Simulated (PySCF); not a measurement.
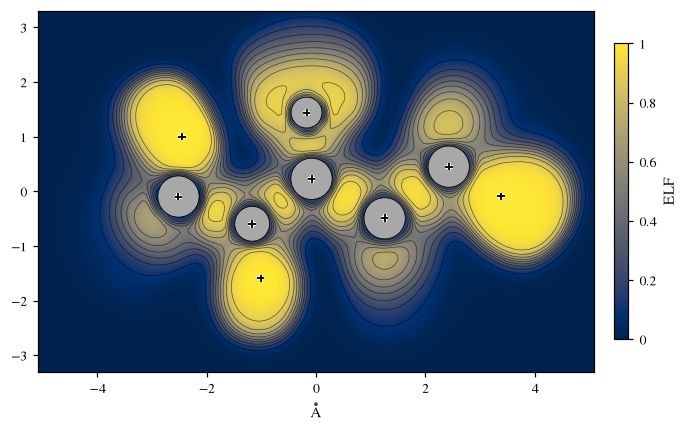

The electron localisation function on a plane through atoms (crosses mark nuclei in the plane; grey discs cover the cores).

All numbers below come from PySCF, B3LYP/def2-SVPD, SCF density, gas phase.

Candidates:
A. C$_{4}$H$_{9}$NO (SMILES CCC(=O)NC)
B. C$_{6}$H$_{6}$O$_{3}$ (SMILES COc1ccc(=O)oc1)

> Which system is this?

Candidate A: C$_{4}$H$_{9}$NO on the plane of atoms C3, N5 and C6, which holds C, O, N and H. C–O (1.22 Å): the ELF peaks at about 0.85 between the atoms (a short, multiple covalent bond). C–N (1.36 Å): the ELF peaks at about 0.90 between the atoms, as expected for localised, covalent bonding.

Of two timed runs behind this (TDDFT B3LYP/def2-SVPD; inputs of 15 atoms), the shorter needed 78 s of wall time and the longer 2.3 min, on one thread of Intel Xeon at 2.5 GHz. The hosts were shared with other jobs, which can slow a run.
